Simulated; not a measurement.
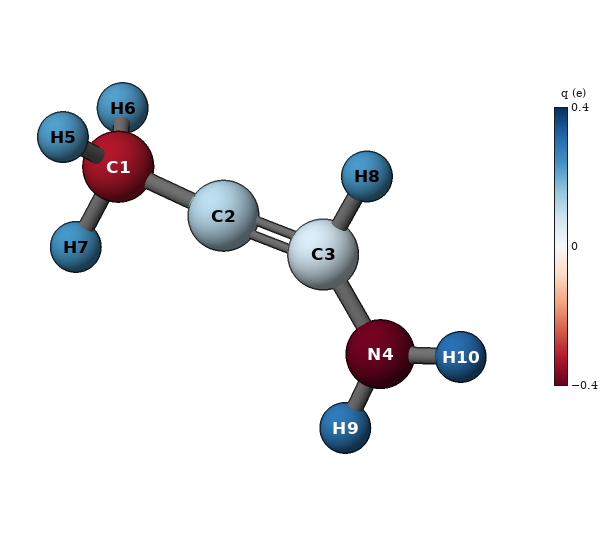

Atoms are coloured by their Mulliken charges. Charge +1, singlet. The geometry was computed by an optimisation with PBE0-D4/def2-TZVP. No frequency run is at hand to confirm it as a minimum. Method: RKS PBE0-D4/def2-TZVP.

### Which atom carries the highest charge (most positive or least negative)?

H10 (0.30 e).

### And the lowest?

N4 (−0.39 e).

Give the Mulliken charges atom by atom.

```tsv
atom	value (e)
C1	−0.32
C2	0.11
C3	0.08
N4	−0.39
H5	0.23
H6	0.23
H7	0.24
H8	0.23
H9	0.29
H10	0.30
```

Mulliken values depend strongly on the basis set and can even reverse the polarity of a bond.

Cost: the PBE0-D4/def2-TZVP relaxation behind this (10 atoms in its input) needed 12 s of wall time on 2 threads of AMD EPYC 9R45. The host was shared, and the program was a development build.
